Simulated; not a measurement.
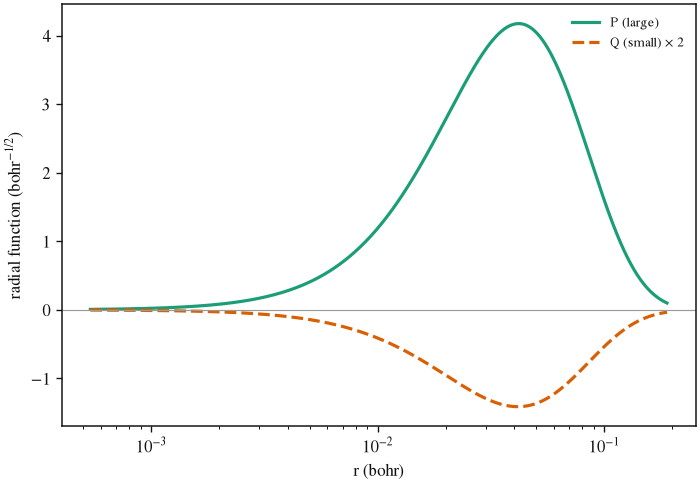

System: Np⁸⁶⁺ (Z = 93, 7 electrons), configuration [He] 2s2 2p3 (2p1/2: 2, 2p3/2: 1). Theory: Dirac Kohn-Sham, Slater X-alpha with alpha = 0.926, spin-unpolarised, spherical densities, point nucleus (computed with the in-house radial solver).

The plot shows the large and small radial components of the 2p3/2 spinor.

What does the plot show?

The spinor has κ = −2: the large component has l = 1 and 0 radial nodes, the small one has l = 2. The small component carries 2.8 % of the norm; ⟨r⟩ = 0.0533 bohr and the eigenvalue is −27.15 keV.

Time and hardware: the run behind this took 0.05 s on one thread (processor not recorded).
